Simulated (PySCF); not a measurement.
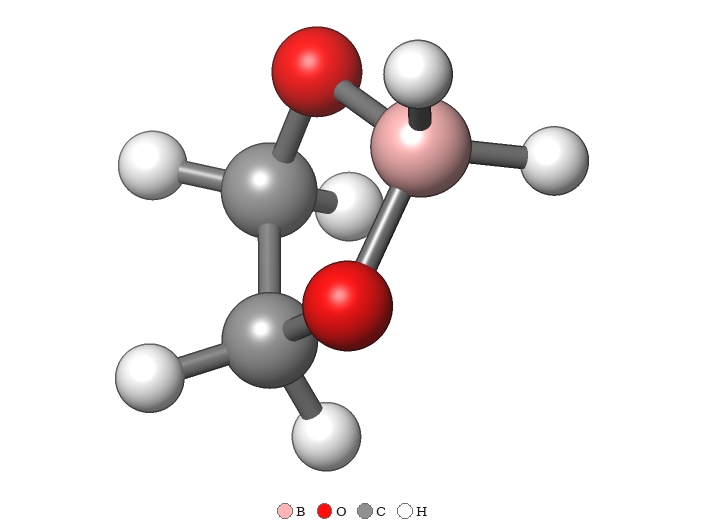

State: charge −1, singlet. The geometry was computed by an optimisation with GFN2-xTB. No frequency run is at hand to confirm it as a minimum. Method: PBE0/def2-SVPD, gas phase (PySCF 2.14.0).

Q: What is the HOMO energy (Kohn–Sham orbital)?

A: −1.12 eV.

Q: Give the mean static polarisability at this level.

A: 58.8 bohr³.

The geometry is semi-empirical. Around B such bond lengths and angles can be off by a tenth of an ångström or more and by several degrees, and values that hang on the shape move with them.

Cost: the TDDFT PBE0/def2-SVPD run behind this (11 atoms in its input) took 11 s of wall time on one thread (processor not recorded).
